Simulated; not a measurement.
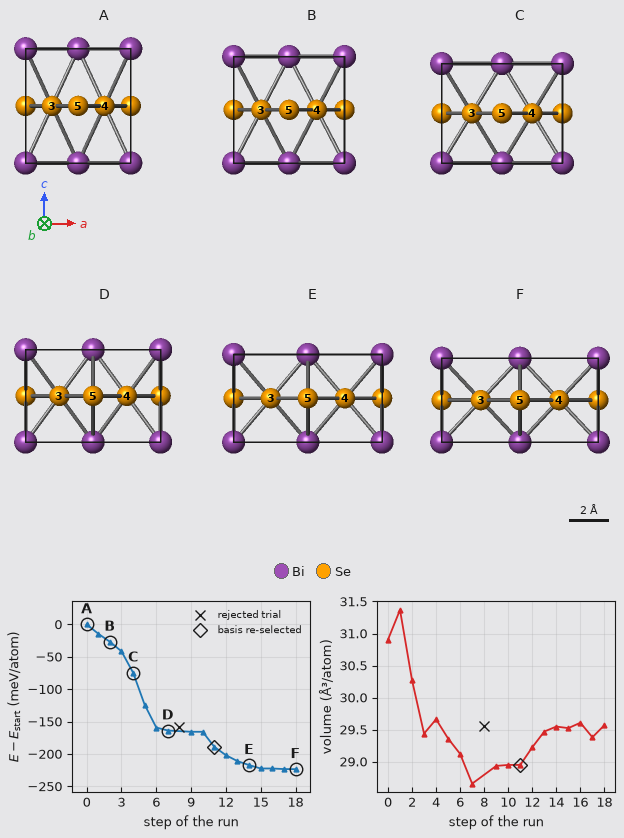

Frames of a relaxation of a crystal of Bi₂Se₃ (a generated structure, set up in Cmmm), marked on the history of the run. Style: ball-and-stick. Shown: the conventional cell (2 times the calculation's cell), along the b axis. Lengths and directions refer to the drawn axes.

These are results of an electronic-structure code, DFT PBE, scalar-relativistic, plane waves, PAW, not measurements. Settings: plane-wave cutoff 420 eV; k-point mesh 8 × 8 × 6; occupations gaussian; smearing width 0.1 eV; no spin polarisation; cell and atoms relaxed; force threshold 0.01 eV/Å; at most 80 steps.

> Describe the path.

The run was cut off at its time limit before the relaxation converged, so the last structure is only a point on the way. After 16 accepted moves (18 points after the start) the energy has fallen by 223 meV per atom. The largest force component goes from 0.073 to 0.015 eV/Å. Pressure: 0.63 GPa at the start and −0.07 GPa at the end. The line search rejected the trial step at point 8 of the run. At 1 point the geometry stayed and the basis and grid were re-selected for the new cell (energy shift of 23.2 meV per atom at most each time). The largest moves relative to the cell, 0.20 Å, are those of Bi atoms. Se stays in place. The volume changes by −4.3 %, with a 5.503 → 8.201 Å (+49.0 %), b 9.379 → 8.214 Å (−12.4 %), c 5.987 → 4.389 Å (−26.7 %). Near-neighbour distances that change, for instance: Se–Se 2.752 → 4.101 Å, Bi–Bi 3.123 → 4.196 Å, Bi–Se 4.298 → 3.325 Å, Bi–Se 3.377 → 3.036 Å. Bond angles that change, for instance: Se–Se–Se 119.2° → 90.1°, Se–Se–Se 60.8° → 89.9°. The space group stays Cmmm (No. 65). The run took 11 min on 1 thread of Intel(R) Xeon(R) Platinum 8488C (Sapphire Rapids) (shared host), peak memory 0.74 GiB. From step 0 to 2: Bi atoms move most (0.02 Å), volume −2.0 %, energy −26.8 meV per atom. From step 2 to 4: Bi atoms move most (0.05 Å), volume −2.0 %, energy −47.6 meV per atom. From step 4 to 7: Bi atoms move most (0.07 Å), volume −3.4 %, energy −89.4 meV per atom. From step 7 to 14: Bi atoms move most (0.07 Å), volume +3.1 %, energy −53.3 meV per atom. From step 14 to 18: energy −6.3 meV per atom.
